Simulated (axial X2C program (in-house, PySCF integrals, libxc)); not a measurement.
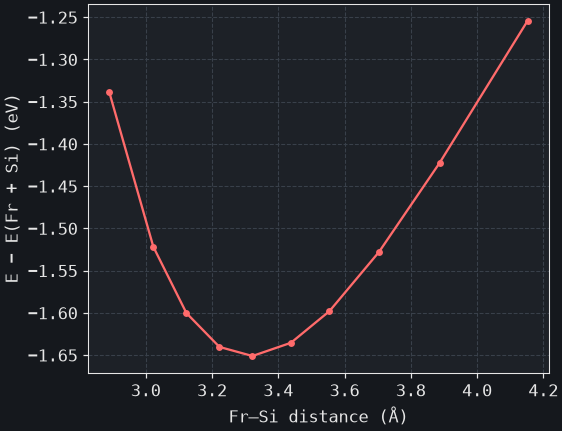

Figure 1. Energy at 10 bond lengths, for one set of occupations held fixed; the line joins the points. A polynomial of degree 6 through 9 points gives rₑ = 3.315 Å, ωₑ = 158.6 cm⁻¹, ωₑxₑ = 0.57 cm⁻¹ and Bₑ = 0.06171 cm⁻¹. The minimum lies 1.65 eV below Fr + Si, each computed as one determinant at the same level.

**Relativistic diatomic calculation, with input and output: FrSi**

FrSi, single determinant with Ω = 3/2. Computed at this level: PBE0, two-component X2C with atomic mean-field Coulomb and Gaunt terms, Fr dyall-cv3z, Si dyall-v3z (cores contracted) (axial X2C program (in-house, PySCF integrals, libxc)).

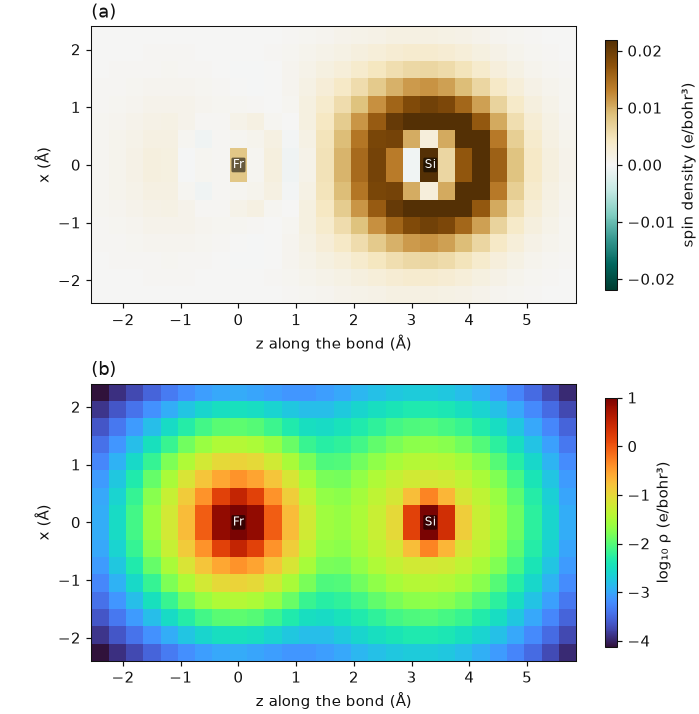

Figure 2. (a) spin density; (b) electron density on a logarithmic scale, in a plane that holds the axis, at 3.32 Å, on points 0.3 Å apart (one half computed, the other mirrored); the structure near the nuclei is finer than these points.

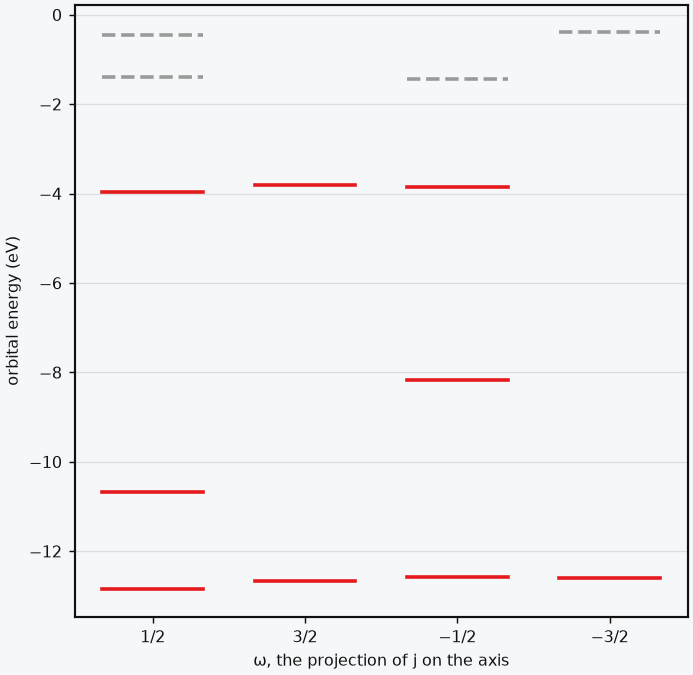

Figure 3. Orbital energies near the frontier at 3.32 Å, filled (solid) and empty (dashed). The highest filled spinor (3/2; 87 % Si p, 9 % Fr d) lies at −3.81 eV, the lowest empty one (−1/2; 73 % Fr s, 15 % Si p) at −1.44 eV.

These pictures come from the run below.

**The input**
```
{"zs": [87, 14], "q": 0, "bas": ["dyall-cv3z", "dyall-v3z"], "levels": ["PBE0", "HF", "PW91"], "cc": true, "r0": 3.39, "thr": -2.0, "nmax": 90, "npts": 10, "nst": 2, "ntry": 6}
```

The line is the task of a batch: nuclear charges, charge, bases, the levels to run, a first guess of the distance and further settings. This report covers PBE0 with spin-orbit coupling. The log is that of the reference distance 3.322 Å.

The run was one of a batch that the task file lists, launched with:
```bash
python <driver script> task.json out
```

**Log**
```
two-component X2C + atomic mean field  PBE0
basis functions 227  fitting functions 1225  grid points 5086
iter        total energy     max residual
   1     -24570.355823256     8.91e+00
   2     -24570.500659843     7.03e-02
   3     -24570.500730606     2.62e-02
   4     -24570.500947906     5.35e-03
   5     -24570.500950235     3.41e-04
   6     -24570.500951806     2.57e-04
   7     -24570.500951816     5.12e-05
   8     -24570.500951823     3.52e-05
   9     -24570.500951823     4.87e-06
converged
one-electron -33833.56087455  Coulomb 9553.81709800  exact exchange -113.17687951  xc functional -346.59125823  nuclear repulsion 194.02102435  atomic mean-field constant -25.01006188
```

**The points of the curve**

```
R (Å)    E (hartree)  dipole (D; origin at the first atom, positive when the second is positive)  highest filled (eV)  lowest empty (eV)
2.890  −24570.489481                                                                       −7.65                −3.88              −1.25
3.023  −24570.496204                                                                       −8.29                −3.94              −1.31
3.123  −24570.499082                                                                       −8.74                −3.96              −1.35
3.222  −24570.500556                                                                       −9.18                −3.89              −1.40
3.322  −24570.500952                                                                       −9.61                −3.81              −1.44
3.438  −24570.500376                                                                      −10.09                −3.73              −1.49
3.554  −24570.498999                                                                      −10.54                −3.66              −1.54
3.704  −24570.496425                                                                      −11.08                −3.58              −1.60
3.887  −24570.492556                                                                      −11.68                −3.50              −1.67
4.152  −24570.486369                                                                      −12.38                −3.42              −1.79
```

**Summary**

```
                 quantity                                                                 value
                  outcome                                                             converged
           bond length rₑ                                                               3.315 Å
                       ωₑ                                                            158.6 cm⁻¹
    energy at the minimum                                                  −24570.50095 hartree
depth below the fragments                                                               1.65 eV
                 hardware  1 thread of Arm Neoverse V1, 24 GiB of memory available, shared host
                wall time                                                                  16 s
              peak memory                                                              0.91 GiB
```
